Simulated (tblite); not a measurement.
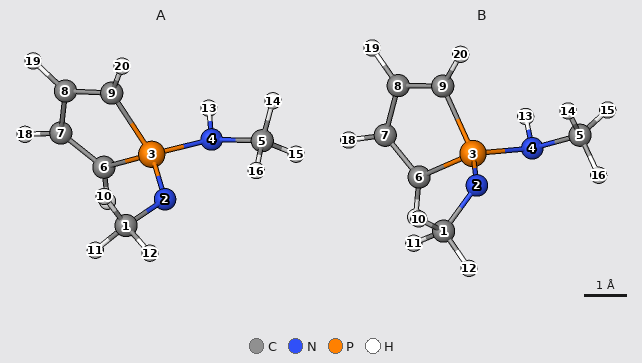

Two geometries of C₆H₁₁N₂P, drawn at one scale. One is the start of a relaxation, the other its converged end. Style: ball-and-stick. Shown at a tilt.

Method: GFN2-xTB geometry optimisation, gas phase in tblite. 

> Which one is relaxed?

Structure A is the relaxed one. Over 122 geometry steps the energy falls by 74.3 kJ/mol. The largest move after the best rigid fit is that of an H atom, 1.10 Å. By element the largest moves are H 1.10 Å, N 0.57 Å, C 0.50 Å, P 0.17 Å. Some distances before and after: N–P 1.724 → 1.662 Å, N–P 1.521 → 1.563 Å, C–P 1.800 → 1.838 Å, C–H 1.127 → 1.092 Å. Bond angles that change, for instance: N–P–N 117.2° → 105.6°, P–N–C 110.8° → 120.5°, N–P–C 114.4° → 121.8°. Among other motions, torsion angles change about C–N by about 60°, N–P by about 55°, C–N by about 50°. Cost: 0.79 s on 1 thread of Intel(R) Xeon(R) 6975P-C, on a shared host.
